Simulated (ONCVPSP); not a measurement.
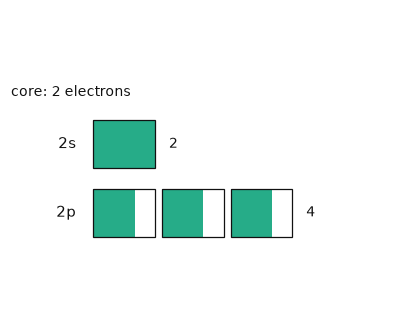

*The valence shells of the reference configuration: a box for each of the 2l + 1 orbitals, shaded by the share of the shell that is filled, with the electron count at the right. The shells are those of the unaltered input.*

## Pseudopotential generation for O

Oxygen (O, Z = 8), core [He], reference valence 2s2 2p4, valence charge 6. (This line and the method describe the unaltered input from which the odd one was made.) Level asked for: ONCV potential, PBE, scalar-relativistic, made with ONCVPSP 4.0.1.

### Input file
```
# ATOM AND REFERENCE CONFIGURATION
# atsym  z   nc   nv     iexc    psfile
  O 8.00    1    2        4      upf
#
#   n    l    f
    1    0    2.00
    2    0    2.00
    2    1    4.00
#
# PSEUDOPOTENTIAL AND OPTIMIZATION
# lmax
    1
#
#   l,   rc,      ep,       ncon, nbas, qcut
    0    0.75    0.00    4   11   10.00
    1    1.55    0.00    5    9   11.00
#
# LOCAL POTENTIAL
# lloc, lpopt,  rc(5),   dvloc0
    4    1    0.55   -1.00
#
# VANDERBILT-KLEINMAN-BYLANDER PROJECTORs
# l, nproj, debl
    0    3    1.30
    1    2    1.60
#
# MODEL CORE CHARGE
# icmod, fcfact, rcfact
    3    5.25    1.55
#
# LOG DERIVATIVE ANALYSIS
# epsh1, epsh2, depsh
   -2.00    5.00    0.02
#
# OUTPUT GRID
# rlmax, drl
    6.00    0.01
#
# TEST CONFIGURATIONS
# ncnf
    4
# nvcnf
#   n    l    f
    2
    2    0    2.00
    2    1    3.00
#
    2
    2    0    2.00
    2    1    2.00
#
    2
    2    0    2.00
    2    1    1.00
#
    2
    2    0    2.00
    2    1    3.50
#
```

Run as:
```bash
oncvpsp.x < O.dat > O.out
```

### Output (extracts)
```
ONCVPSP  (Optimized Norm-Conservinng Vanderbilt PSeudopotential)
scalar-relativistic version 4.0.1

ONCVPSP  (Optimized Norm-Conservinng Vanderbilt PSeudopotential)
scalar-relativistic version 4.0.1 03/01/2019

While it is not required under the terms of the GNU GPL, it is
suggested that you cite D. R. Hamann, Phys. Rev. B 88, 085117 (2013)
in any publication utilizing these pseudopotentials.

test_data: must have ncon+2 <= nbas <= ncon+5, l=   0
ERROR: test_data found   1 ERROR; stopping
```

### What the run reported

- outcome: refused by the program
- hardware: 1 CPU thread, shared host

### Diagnosis

One thing in this input was made wrong on purpose: nbas of l = 0 set to 11. The generator stopped with the message “test_data: must have ncon+2 <= nbas <= ncon+5, l= 0”.

The ONCVPSP run behind this lasted 0.01 s of wall time on one thread (processor not recorded).
